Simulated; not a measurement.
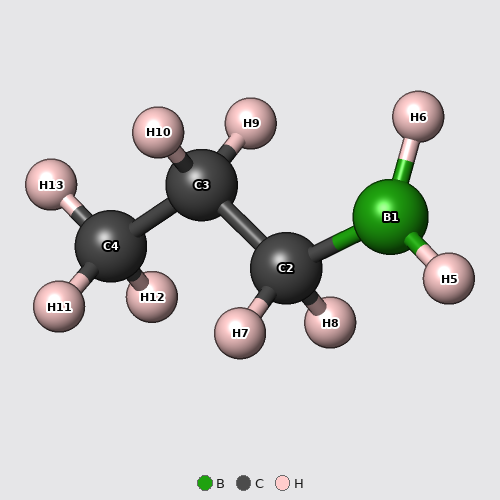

The system is C₃H₉B, SMILES BCCC; the picture shows the reference structure. First axis: dihedral B1–C2–C3–C4. Second axis: dihedral H5–B1–C2–C3. Nothing is relaxed (all other coordinates rigid). The grid has 8 × 8 points. All energies are given in kJ/mol relative to the lowest grid point. Energies and slopes of some neighbouring points disagree (a jump in structure or state, or too coarse a mesh). Theory: RKS PBE0-D4/def2-TZVP.

Its coordinates:

| atom | x (Å) | y (Å) | z (Å) |
| --- | --- | --- | --- |
| B | -1.1029 | 1.7278 | -0.6361 |
| C | -0.5341 | 0.2895 | -0.5598 |
| C | 0.5356 | -0.0196 | 0.4797 |
| C | 0.9027 | -1.4919 | 0.5484 |
| H | -1.8000 | 2.0493 | -1.5569 |
| H | -0.9083 | 2.5278 | 0.2370 |
| H | -0.2383 | -0.0683 | -1.5554 |
| H | -1.4433 | -0.3095 | -0.3496 |
| H | 0.1918 | 0.3232 | 1.4614 |
| H | 1.4321 | 0.5696 | 0.2581 |
| H | 1.2767 | -1.8493 | -0.4155 |
| H | 0.0321 | -2.1018 | 0.8073 |
| H | 1.6764 | -1.6816 | 1.2962 |

Range: dihedral B1–C2–C3–C4 from −180 to 135°; dihedral H5–B1–C2–C3 from −180 to 135°.

What will the energy surface look like?

Answer. The lowest grid point is at dihedral B1–C2–C3–C4 = −180°, dihedral H5–B1–C2–C3 = −180°. Some other grid points that lie below all their computed neighbours, which need not make them true minima: dihedral B1–C2–C3–C4 = −180°, dihedral H5–B1–C2–C3 = 0° (0.9 kJ/mol higher); dihedral B1–C2–C3–C4 = −90°, dihedral H5–B1–C2–C3 = −180° (3.1 kJ/mol higher); dihedral B1–C2–C3–C4 = −90°, dihedral H5–B1–C2–C3 = 0° (4.1 kJ/mol higher). The highest grid point, dihedral B1–C2–C3–C4 = 0°, dihedral H5–B1–C2–C3 = 90°, lies 34.0 kJ/mol above the lowest.

| dihedral H5–B1–C2–C3 ↓, dihedral B1–C2–C3–C4 → | −180 | −135 | −90 | −45 | 0 | 45 | 90 | 135 |
| --- | --- | --- | --- | --- | --- | --- | --- | --- |
| 135 | 5.1 | 16.7 | 9.7 | 9.4 | 23.1 | 10.6 | 12.8 | 13.4 |
| 90 | 17.2 | 29.2 | 23.3 | 22.9 | 34.0 | 20.2 | 25.8 | 26.7 |
| 45 | 12.2 | 22.3 | 16.8 | 20.5 | 30.4 | 14.0 | 18.9 | 20.6 |
| 0 | 0.9 | 10.9 | 4.1 | 8.2 | 22.5 | 6.0 | 6.6 | 8.4 |
| −45 | 5.5 | 16.9 | 10.0 | 10.0 | 24.3 | 11.6 | 13.0 | 13.6 |
| −90 | 16.9 | 28.8 | 22.8 | 22.7 | 34.0 | 20.2 | 25.6 | 26.1 |
| −135 | 12.0 | 22.2 | 16.4 | 20.3 | 30.4 | 14.0 | 18.9 | 20.4 |
| −180 | 0.0 | 10.1 | 3.1 | 6.7 | 20.8 | 5.0 | 5.9 | 7.5 |

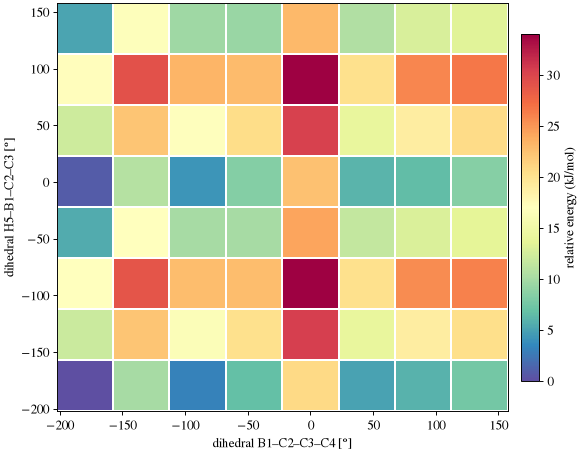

Drawn: one coloured cell a grid point.

Each point was launched as `dft run input.yaml --threads 1 --pin off --max-ram 2560MiB --backend cpu --events-out ev --progress --plain --runs-dir out`. Time for the 64 points that were run: 10 min on 1 thread of Arm Neoverse V2, with other jobs on the host.
